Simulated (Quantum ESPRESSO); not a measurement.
# Collinear magnetic orders of NiI2 with Quantum ESPRESSO

Aim: find out which collinear order of NiI2 costs least.

Method: LDA; plane waves with GBRV 1.5 LDA potentials, no spin-orbit coupling, in Quantum ESPRESSO 7.5.

The database entry behind the starting cell differs from later determinations by our own check (c about 0.7 % short), so it need not match the best structure at ambient conditions.

## 1. The structure

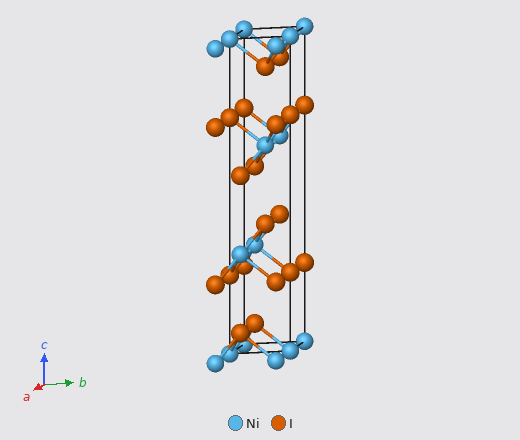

Start, viewed slightly off an axis; nickel blue, iodine orange. 2×1×1 cells are drawn. This picture shows the conventional cell, with its axes. Bonds to atoms that aren't drawn are left out. Some periodic images of atoms are drawn too.

The cell comes from the Crystallography Open Database.

## 2. Run 1, typed as ferro +

The signs are those of the starting moments on the seeded atoms, the atoms that are given a moment.

The input, pw.in:

```
&CONTROL
  calculation = 'scf'
  prefix = 'pwscf'
  outdir = './tmp'
  pseudo_dir = './pseudo'
  disk_io = 'nowf'
/
&SYSTEM
  ibrav = 0
  celldm(1) = 8
  nat = 3
  ntyp = 2
  ecutwfc = 40
  ecutrho = 280
  nbnd = 25
  occupations = 'smearing'
  smearing = 'fd'
  degauss = 0.00367493
  nspin = 2
  starting_magnetization(1) = 0.1111
  starting_magnetization(2) = 0
/
&ELECTRONS
  conv_thr = 6d-09
  electron_maxstep = 150
  mixing_beta = 0.3
/
ATOMIC_SPECIES
Ni     58.6934 ni_lda_v1.4.uspp.F.UPF
I     126.9045 i_lda_v1.uspp.F.UPF
CELL_PARAMETERS alat
   0.4609750665259    0.2661440787429    1.5487880363157
  -0.4609750665259    0.2661440787429    1.5487880363157
   0.0000000000000   -0.5322881574857    1.5487880363157
ATOMIC_POSITIONS crystal
Ni      0.0000000000    0.0000000000    0.0000000000
I       0.2500000000    0.2500000000    0.2500000000
I       0.7500000000    0.7500000000    0.7500000000
K_POINTS automatic
6 6 6 0 0 0
```

Command:

```sh
> OMP_NUM_THREADS=1 mpirun -n 4 pw.x -nk 4 -in pw.in > pw.out
```

Log:

```text
Program PWSCF v.7.5 starts

     Message from routine setup:
     using ibrav=0 with symmetry is DISCOURAGED, use correct ibrav instead

     K-points division:     npool     =       4
     Subspace diagonalization in iterative solution of the eigenvalue problem:

     G-vector sticks info
     --------------------
     sticks:   dense  smooth     PW     G-vecs:    dense   smooth      PW
     Sum        2061    1177    377                46223    19963    3623

     Using Slab Decomposition

     bravais-lattice index     =            0
     lattice parameter (alat)  =       8.0000  a.u.
     unit-cell volume          =     583.7239 (a.u.)^3
     number of atoms/cell      =            3
     number of atomic types    =            2
     number of electrons       =        32.00
     number of Kohn-Sham states=           25
     kinetic-energy cutoff     =      40.0000  Ry
     charge density cutoff     =     280.0000  Ry
     scf convergence threshold =      6.0E-09
     mixing beta               =       0.3000
     number of iterations used =            8  plain     mixing
     Exchange-correlation= SLA  PZ   NOGX NOGC
                           (   1   1   0   0   0   0   0)

     celldm(1)=   8.000000  celldm(2)=   0.000000  celldm(3)=   0.000000
     celldm(4)=   0.000000  celldm(5)=   0.000000  celldm(6)=   0.000000

     crystal axes: (cart. coord. in units of alat)
               a(1) = (   0.460975   0.266144   1.548788 )
               a(2) = (  -0.460975   0.266144   1.548788 )
               a(3) = (   0.000000  -0.532288   1.548788 )

     reciprocal axes: (cart. coord. in units 2 pi/alat)
               b(1) = (  1.084657  0.626227  0.215222 )
               b(2) = ( -1.084657  0.626227  0.215222 )
               b(3) = (  0.000000 -1.252454  0.215222 )

     PseudoPot. # 1 for Ni read from file:
     ni_lda_v1.4.uspp.F.UPF
     Pseudo is Ultrasoft + core correction, Zval = 18.0
     Generated by new atomic code, or converted to UPF format
     Using radial grid of  865 points,  6 beta functions with:
                l(1) =   0
                l(2) =   0
                l(3) =   1
                l(4) =   1
                l(5) =   2
                l(6) =   2
     Q(r) pseudized with 10 coefficients,  rinner =    0.980   0.980   0.980
                                                       0.980   0.980

     PseudoPot. # 2 for I  read from file:
     i_lda_v1.uspp.F.UPF
     Pseudo is Ultrasoft + core correction, Zval =  7.0
     Generated by new atomic code, or converted to UPF format
     Using radial grid of  893 points,  6 beta functions with:
                l(1) =   0
                l(2) =   0
                l(3) =   1
                l(4) =   1
                l(5) =   2
                l(6) =   2
     Q(r) pseudized with  8 coefficients,  rinner =    1.500   1.500   1.500
                                                       1.500   1.500

     atomic species   valence    mass     pseudopotential
     Ni               18.00    58.69340     Ni( 1.00)
     I                 7.00   126.90450     I ( 1.00)

     Starting magnetic structure
     atomic species   magnetization
     Ni              0.111
     I               0.000

     12 Sym. Ops., with inversion, found

   Cartesian axes

     site n.     atom                  positions (alat units)
         1        Ni     tau(   1) = (   0.0000000   0.0000000   0.0000000  )
         2        I      tau(   2) = (   0.0000000   0.0000000   1.1615910  )
         3        I      tau(   3) = (   0.0000000   0.0000000   3.4847731  )

     number of k points=    32  Fermi-Dirac smearing, width (Ry)=  0.0037
                       cart. coord. in units 2pi/alat
        k(    1) = (   0.0000000   0.0000000   0.0000000), wk =   0.0046296
        k(    2) = (   0.0000000  -0.2087424   0.0358703), wk =   0.0277778
        k(    3) = (   0.0000000  -0.4174848   0.0717407), wk =   0.0277778
        k(    4) = (   0.0000000   0.6262272  -0.1076110), wk =   0.0138889
        k(    5) = (  -0.1807762  -0.1043712   0.0717407), wk =   0.0277778
        [... 27 further k-points ...]

     Dense  grid:    46223 G-vectors     FFT dimensions: (  72,  72,  72)

     Smooth grid:    19963 G-vectors     FFT dimensions: (  54,  54,  54)

     Check: negative core charge=   -0.000003
     Generating pointlists ...
     new r_m :   0.2715 (alat units)  2.1721 (a.u.) for type    1
     new r_m :   0.2715 (alat units)  2.1721 (a.u.) for type    2

     Initial potential from superposition of free atoms

     starting charge      29.9998, renormalised to      32.0000
     Starting wfcs are   21 randomized atomic wfcs +    4 random wfcs

     Self-consistent Calculation

     iteration #  1     ecut=    40.00 Ry     beta= 0.30
     Davidson diagonalization with overlap
     ethr =  1.00E-02,  avg # of iterations =  6.3

     total energy              =    -456.80053557 Ry
     estimated scf accuracy    <      40.75282758 Ry

     total magnetization       =     0.43 Bohr mag/cell
     absolute magnetization    =     0.59 Bohr mag/cell

     iteration #  2     ecut=    40.00 Ry     beta= 0.30
     Davidson diagonalization with overlap
     ethr =  1.00E-02,  avg # of iterations =  3.0

     total energy              =    -472.10446640 Ry
     estimated scf accuracy    <      31.00961383 Ry

     total magnetization       =     0.09 Bohr mag/cell
     absolute magnetization    =     0.10 Bohr mag/cell

     iteration #  3     ecut=    40.00 Ry     beta= 0.30
     Davidson diagonalization with overlap
     ethr =  1.00E-02,  avg # of iterations =  2.1

     total energy              =    -472.06485682 Ry
     estimated scf accuracy    <       6.60643890 Ry

     total magnetization       =     0.05 Bohr mag/cell
     absolute magnetization    =     0.10 Bohr mag/cell

     [... further iterations left out ...]

     iteration # 14     ecut=    40.00 Ry     beta= 0.30
     Davidson diagonalization with overlap
     ethr =  2.07E-08,  avg # of iterations =  2.2

     total energy              =    -472.57514644 Ry
     estimated scf accuracy    <       0.00000050 Ry

     total magnetization       =     1.69 Bohr mag/cell
     absolute magnetization    =     1.73 Bohr mag/cell

     iteration # 15     ecut=    40.00 Ry     beta= 0.30
     Davidson diagonalization with overlap
     ethr =  1.55E-09,  avg # of iterations =  2.7

     total energy              =    -472.57514634 Ry
     estimated scf accuracy    <       0.00000206 Ry

     total magnetization       =     1.69 Bohr mag/cell
     absolute magnetization    =     1.73 Bohr mag/cell

     iteration # 16     ecut=    40.00 Ry     beta= 0.30
     Davidson diagonalization with overlap
     ethr =  1.55E-09,  avg # of iterations =  2.0

     total energy              =    -472.57514653 Ry
     estimated scf accuracy    <       0.00000003 Ry

     total magnetization       =     1.69 Bohr mag/cell
     absolute magnetization    =     1.73 Bohr mag/cell

     iteration # 17     ecut=    40.00 Ry     beta= 0.30
     Davidson diagonalization with overlap
     ethr =  8.17E-11,  avg # of iterations =  2.8

     Magnetic moment per site  (integrated on atomic sphere of radius R)
     atom   1 (R=0.272)  charge= 16.9633  magn=  1.1115
     atom   2 (R=0.272)  charge=  4.2399  magn=  0.1886
     atom   3 (R=0.272)  charge=  4.2399  magn=  0.1886

     End of self-consistent calculation

     [... lines left out ...]
     the Fermi energy is     6.1200 ev

!    total energy              =    -472.57514655 Ry
     estimated scf accuracy    <          8.6E-10 Ry
     smearing contrib. (-TS)   =      -0.00168615 Ry
     internal energy E=F+TS    =    -472.57346040 Ry

     The total energy is F=E-TS. E is the sum of the following terms:
     one-electron contribution =    -379.33574754 Ry
     hartree contribution      =     201.25339830 Ry
     xc contribution           =    -129.86602984 Ry
     ewald contribution        =    -164.62508133 Ry

     total magnetization       =     1.69 Bohr mag/cell
     absolute magnetization    =     1.73 Bohr mag/cell

     convergence has been achieved in  17 iterations

=------------------------------------------------------------------------------=
   JOB DONE.
=------------------------------------------------------------------------------=
```

It took 74 s on 4 MPI ranks of Arm Neoverse V2, shared host; peak memory 0.6 GiB.

Spin moment in the atom's sphere by atom:

| atom | spin moment in the atom's sphere (μB) |
| --- | --- |
| Ni1 | 1.11 |
| I2 | 0.19 |
| I3 | 0.19 |

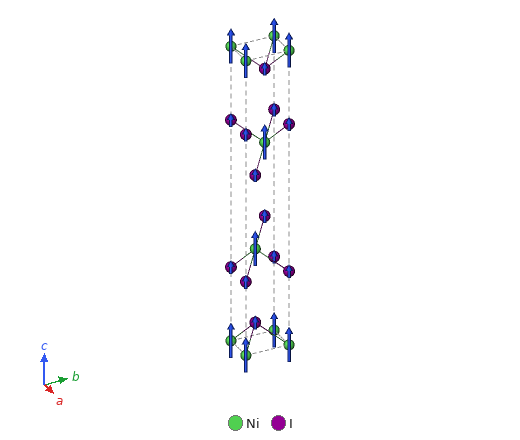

Spin moment in the atom's sphere as arrows, the longest 1.11 μB. Up and down stand for the sign. Arrows give size and sign along the axis of quantisation, drawn up and down the page. Each arrow also spans its atom, so small moments look longer than they are. Bonds to atoms that aren't drawn are left out. Some periodic images of atoms are drawn too.

Read from the output:

- smearing term TS: 0.02294 eV
- magnetization: 1.689 μB
- absolute magnetization: 1.733 μB
- final state: ferromagnetic

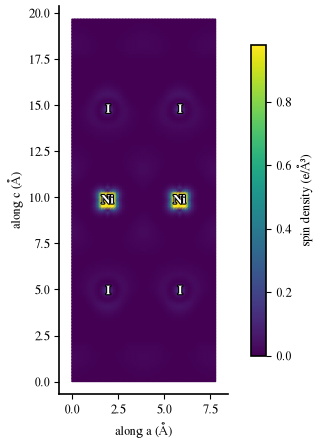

Spin density in the ac plane of the conventional cell at fractional y = 0.000, with atoms of Ni and I within 0.2 Å of it. The map starts off the cell's origin, so that atoms lie inside it.

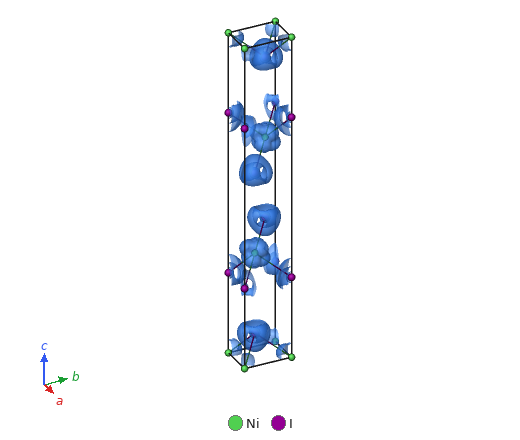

Surface of spin density = 0.028 e/Å³, which holds about 70 % of the integral of its size. Bonds to atoms that aren't drawn are left out.

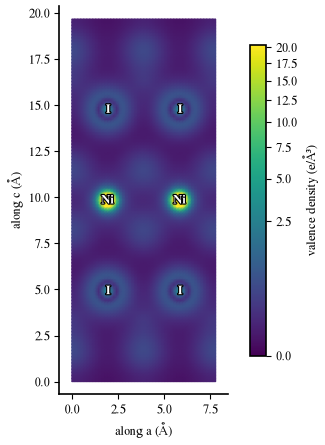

Valence density in the ac plane of the conventional cell at fractional y = 0.000, with atoms of Ni and I within 0.2 Å of it. It is the smooth field of the valence electrons, not physical close to the nuclei. The map starts off the cell's origin, so that atoms lie inside it. The colour scale is stretched toward low values.

(Part 1 of 2 ends here.)

[Logs and program files are shortened in this print: banners, set-up blocks, solver, clock and traceback lines can be left out without a mark of their own.]

[Logs are printed without paths, hosts, clocks, repeated set-up lines and the standing remarks that a program may print on its own settings, such as how far it seeks lower states.]

[Hosts, paths, dates, database ids (printed as entryN), source tags and the programs' standing remarks are cut or masked in the printed files.]

[Where a cell is said to come from a database of computed structures, the database is the Materials Project.]
